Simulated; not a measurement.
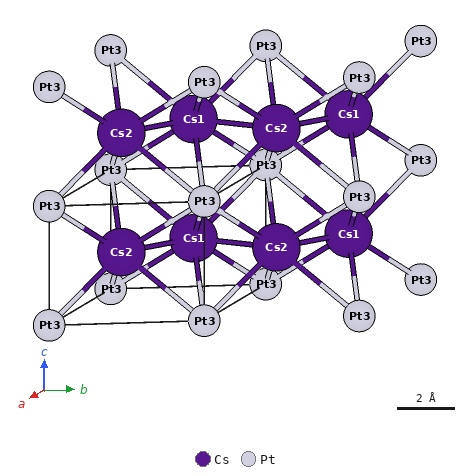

Fig. 1: The structure as given in the input (ball-and-stick view of the cell of the calculation, repeated 1 × 2 × 2, seen slightly off an axis; atoms are numbered from 1 in the order of the input). Near neighbours in the crystal (not all of them lie inside the picture): Cs has 3 Cs at 3.18 Å and 6 Pt at 3.85 Å; Pt has 12 Cs at 3.85 Å.

**Run report: Cs₂Pt, single-point calculation**

System: Cs₂Pt (3 atoms in the cell).
Method: DFT PBE, scalar-relativistic, plane waves, PAW, no spin polarisation.

The structure was made by swapping elements on the sites of another compound; it need not be a known phase. It belongs to a series of runs on one base structure; here: ThCu2 type (P6/mmm, No. 191). Figures and captions count atoms from 1; the log counts them from 0 in places.

Output:
```
Engine: dft, x86_64-unknown-linux-gnu
Pseudopotentials: kind: paw
Pseudopotential: Cs, paw, valence charge 9, recommended cutoff 420 eV (normal), Cs.paw
Pseudopotential: Pt, paw, valence charge 18, recommended cutoff 420 eV (normal), Pt.paw
Functional definition: PBE
  parameter kappa = 0.804
  parameter beta = 0.06672455060314922
  exchange = pbe_x(kappa = kappa, mu = beta*pi^2/3)
  correlation = pbe_c(beta = beta)
Crystal: 3 atoms, lattice volume = 113.727 Å³
Basis set: ecut = 420 eV, 2253 PW (Γ), exchange–correlation on 80×80×60 points (8 copies of the dense FFT grid, shifted against one another)
Bands: 22, of which v1, the nominal top of the filled ones, is band 18 counted from 1 (17 counted from 0)
Symmetry: 24 space group operations
Space group: P6/mmm (ITA 191), of the structure as read, at distance tolerance 4.8e-5 Å
k-points: 21 of 144
Non-local potential: Cs, projectors of the file, l = 0: 3, l = 1: 2, l = 2: 2, l = 3: 2
Non-local potential: Pt, projectors of the file, l = 0: 3, l = 1: 2, l = 2: 2, l = 3: 1
PAW form: soft (Blöchl's): semilocal exchange-correlation on the pseudo side does not see the compensation charge
PAW one-centre angular grid: Cs, 194 points (default); XC on 64 Gauss nodes
PAW one-centre angular grid: Pt, 590 points (default); XC on 64 Gauss nodes
Initial density: superposition of atomic densities (neutral atoms: chi_scale 0, normalization atom), corrected by the library's trained network
Initial wavefunctions: pseudopotential atomic-orbital guess
Functional: x = pbe(κ = 0.804, μ = 0.2195149727645171), c = pbe(β = 0.06672455060314922)
SCF iter   1: F=—  HF=-23863.305208 eV  |F-HF|=—  |Δ(HF+E_count)|=         —  Δρ=4.28e-3  dr2=3.90e-2  ethr=1.77e-3  ⟨swp⟩=6.5  Hψ=2402  notcnv=0
preconditioner: auto → Resta (q_TF=auto, 2.252 Å⁻¹)  ε∞=5.8  [insulator: Δε(μ)=0.671 eV  Ē_g=7.749 eV  σ=0.100 eV  W_gap=1.00  n_scr=20 (ndim 8)  ℏωp=17.1 eV  f_vac=0.000  D(μ)=0.00/eV (n_scr^D=0)  ε∞_Penn≈5.8]
SCF iter   2: F=—  HF=-23863.303875 eV  |F-HF|=—  |Δ(HF+E_count)|=   1.33e-3  Δρ=2.68e-3  dr2=1.27e-2  ethr=1.08e-4  ⟨swp⟩=2.0  Hψ=740  notcnv=0
SCF iter   3: F=—  HF=-23863.303017 eV  |F-HF|=—  |Δ(HF+E_count)|=   8.58e-4  Δρ=1.25e-3  dr2=3.35e-3  ethr=3.54e-5  ⟨swp⟩=2.0  Hψ=573  notcnv=0
SCF iter   4: F=—  HF=-23863.303694 eV  |F-HF|=—  |Δ(HF+E_count)|=   6.78e-4  Δρ=5.77e-4  dr2=8.75e-4  ethr=9.30e-6  ⟨swp⟩=2.1  Hψ=602  notcnv=0
SCF iter   5: F=—  HF=-23863.303923 eV  |F-HF|=—  |Δ(HF+E_count)|=   2.29e-4  Δρ=1.45e-4  dr2=6.57e-5  ethr=2.43e-6  ⟨swp⟩=2.2  Hψ=683  notcnv=0
SCF iter   6: F=—  HF=-23863.303938 eV  |F-HF|=—  |Δ(HF+E_count)|=   1.51e-5  Δρ=2.08e-5  dr2=1.23e-6  ethr=1.83e-7  ⟨swp⟩=2.0  Hψ=694  notcnv=0
SCF iter   7: F=—  HF=-23863.303939 eV  |F-HF|=—  |Δ(HF+E_count)|=   6.42e-7  Δρ=6.69e-6  dr2=1.13e-7  ethr=3.42e-9  ⟨swp⟩=2.0  Hψ=742  notcnv=0
SCF iter   8: F=-23863.303939 eV  HF=-23863.303939 eV  |F-HF|=2.04e-10  |Δ(HF+E_count)|=   1.02e-8  Δρ=1.16e-6  dr2=3.18e-9  ethr=2.78e-10  ⟨swp⟩=5.0  Hψ=1893  notcnv=0
SCF 1 converged in 8 iterations: F = -23863.303939 eV  dr2 = 3.18e-9
  greatest PAW one-centre occupation: 1.000 electrons in one spin orbital (limit 2), on the Pt atom at site 2 (counted from 0), in its partial waves of l = 0
```

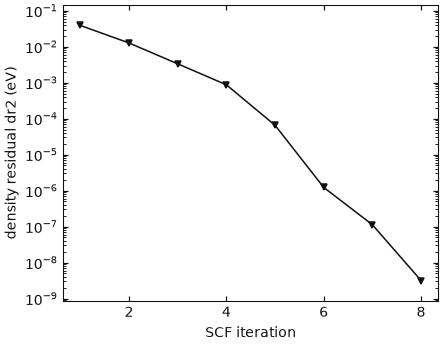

Fig. 2: Convergence of the self-consistent field: density residual dr2 against the SCF iteration. The residual falls at every step.

```
SCF converged after 8 iterations
Free energy (F): -23863.303939 eV
Harris-Foulkes:  -23863.303939 eV  (|F-HF|=2.04e-10)
Internal energy: -23863.303939 eV  (E = F + TS)
E sigma→0 (E₀):  -23863.303939 eV
Entropy (-TS):   -0.000000 eV (-0.000 meV/atom)
Fermi energy:    8.559508 eV
--- Per-component energies (eV) ---
  E_band       = -412.748455
  E_kinetic    = 930.811764
  E_local      = -3313.171947  (includes V_loc(G=0)·N_el)
  E_nonlocal   = 262.838206
  E_hartree    = 1298.946839
  E_xc         = -611.979231
  E_vxc        = -557.646340  (∫ρ·V_xc dr)
  E_paw        = -19589.211855  (= ΣΔE_a)
  E_vpaw       = -333.475374  (= ΣTr[D̂ρ^β])
  E_aug_tail   = 0.000197  (compensation charges beyond the density's cutoff)
  E_ewald      = -2841.537912
  E_smearing   = -0.000000  (= −TS)
  E_closure    = 0.000000  (closes the sum)
  Σ components = -23863.303939   (vs F -23863.303939, Δ=0.00e0)
--- Forces (eV/Å), atoms counted from 1 ---
  atom   1  Cs    -0.00000000    -0.00000000     0.00000000
  atom   2  Cs     0.00000000     0.00000000    -0.00000000
  atom   3  Pt    -0.00000000     0.00000000     0.00000000
  max |Σ_I F_I| component: 4.63e-18 eV/Å
--- Stress (GPa, compression-positive) ---
        5.544658      -0.000000      -0.000000
       -0.000000       5.544658      -0.000000
       -0.000000      -0.000000      -1.977578
  P = ⅓ Tr σ = 3.0372 GPa (30.372 kbar)
--- Band table (eV; the first three rows and the last of 21) ---
  k-point 0: bands = ["-87.6009", "-41.8812", "-41.8812", "-41.8375", "-15.1027", "-13.9249", "-2.8105", "-2.8105", "-1.5152", "-0.4735", "-0.2467", "-0.2467", "5.5830", "7.0871", "7.5346", "7.5346", "7.6034", "7.6034", "10.7853", "11.3674", "11.3674", "12.4273"]
  k-point 1: bands = ["-87.6009", "-41.8811", "-41.8811", "-41.8378", "-15.0818", "-13.9082", "-2.7736", "-2.7736", "-1.8745", "-0.6983", "-0.2245", "-0.2245", "6.3824", "7.3455", "7.3455", "7.4389", "7.5527", "7.5527", "10.9373", "11.4043", "11.4043", "11.6617"]
  k-point 2: bands = ["-87.6009", "-41.8811", "-41.8811", "-41.8381", "-15.0606", "-13.8915", "-2.7358", "-2.7358", "-2.1909", "-0.9088", "-0.2021", "-0.2021", "7.1495", "7.1495", "7.3880", "7.5088", "7.5088", "8.2598", "9.1396", "11.2540", "11.2540", "11.3591"]
  k-point 20: bands = ["-87.6009", "-41.8811", "-41.8811", "-41.8381", "-14.5221", "-14.5221", "-3.1344", "-1.5777", "-1.5777", "-1.4146", "-1.4146", "0.5680", "6.4302", "7.5198", "7.5198", "7.5863", "7.5863", "8.1027", "8.9881", "10.2607", "10.2607", "12.3614"]
```

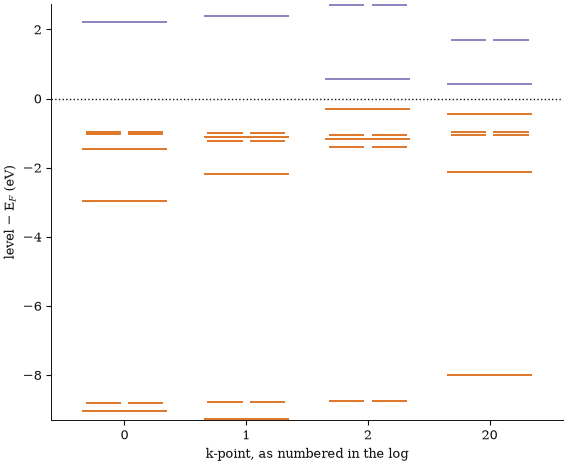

Fig. 3: Kohn–Sham levels near the Fermi level (dotted) at the few k-points that the log prints; levels within 0.02 eV of each other stand side by side. Among these points the highest filled and lowest empty levels are 0.73 eV apart; the gap on the full mesh, 0.62 eV, has an edge at a point that isn't printed.

This output came from the following input.

Input file:
```yaml
crystal:
  lattice:
    - [5.4996016952, 0.0, 0.0]
    - [-2.7498008475, 4.7627947787, 0.0]
    - [0.0, 0.0, 4.3417912484]
  atoms:
    - { symbol: Cs, position: [0.3333333333, 0.6666666667, 0.5] }
    - { symbol: Cs, position: [0.6666666667, 0.3333333333, 0.5] }
    - { symbol: Pt, position: [0.0, 0.0, 0.0] }
basis:
  ecutwfc: 420
kpoints:
  mp_grid: { grid: [6, 6, 4] }
hamiltonian:
  xc: pbe
scf:
  occupations: { method: gaussian, width: 0.1 }
  lower_state_search: "off"
output:
  forces: true
  stress: true
  eigenvalues: true
```

Run as:
```bash
dft run input.yaml --threads 1 --pin off --max-ram 2560MiB --backend cpu --events-out ev --progress --plain --runs-dir out
```

Results in brief:

| quantity | value |
| --- | --- |
| outcome | converged |
| space group (tolerance 0.01 Å) | P6/mmm (191) |
| electrons treated | 36 |
| free energy | −23863.3039 eV |
| Fermi energy | 8.560 eV |
| gap on the k-point mesh | 0.62 eV |
| pressure | 3.04 GPa |
| largest force (length of the vector) | under 0.001 eV/Å |
| hardware | 1 thread of Intel Xeon (Sapphire Rapids), 176 GiB of memory available, shared host |
| wall time | 2.8 s |
| peak memory | 0.41 GiB |

Remarks:

Spin–orbit coupling is left out, which matters for Pt.
